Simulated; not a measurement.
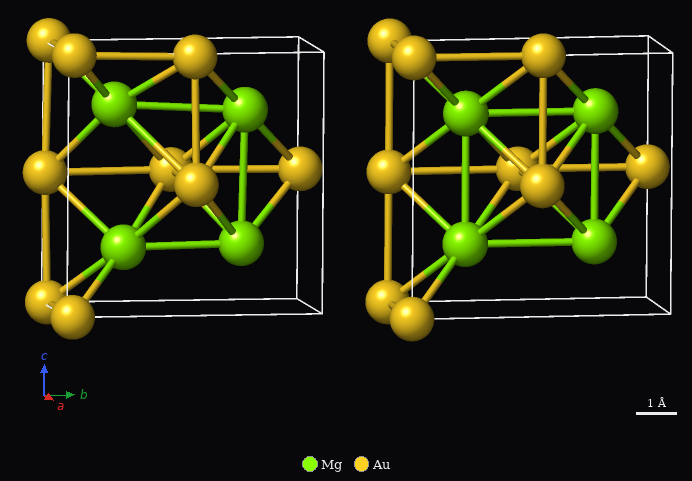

Two geometries of solid MgAu (a generated structure, set up in P1) (coarse preliminary run), drawn at one scale. One is the start of a relaxation, the other its converged end. The picture is a ball-and-stick view of the cell of the calculation, seen slightly off an axis.

Computed with an electronic-structure code, DFT PBE, scalar-relativistic, plane waves, PAW. (plane-wave cutoff 420 eV; k-point mesh 6 × 4 × 4; occupations gaussian; smearing width 0.2 eV; no spin polarisation; cell and atoms relaxed; force threshold 0.025 eV/Å; at most 60 steps)

Which geometry has the lower energy?

The right one is the relaxed one. The atom that moves furthest relative to the cell is a Mg atom (0.25 Å along [2 1 −2]). By element the largest moves are Mg 0.25 Å, Au 0.14 Å. The drawn cell changes at constant volume: a 3.199 → 3.166 Å (−1.0 %), b 6.661 → 6.759 Å (+1.5 %), c 6.790 → 6.759 Å (−0.5 %), α 90.5° → 90.0°, β 88.1° → 90.0°, γ 89.2° → 90.0°. Some distances before and after: Au–Mg 2.513 → 2.867 Å, Mg–Mg 3.700 → 3.382 Å, Mg–Mg 3.097 → 3.370 Å, Mg–Mg 3.112 → 3.377 Å. Within 0.06 Å the space group is P1 at the start and P4/mmm at the end; at a tighter tolerance small leftover displacements or strains of the cell lower it. The energy falls by 55.2 meV per atom in 3 accepted moves (5 points after the start). The largest force component goes from 1.4 to 0.0021 eV/Å. The pressure goes from 1.73 to 0.00 GPa. The line search rejected the trial step at point 2 of the run. At 1 point the geometry stayed and the basis and grid were re-selected for the new cell (energy shift of less than 0.05 meV per atom at most each time). The run took 8.6 min on 1 thread of Intel(R) Xeon(R) Processor @ 2.50GHz (Skylake/Cascade Lake) (shared host), peak memory 0.65 GiB.
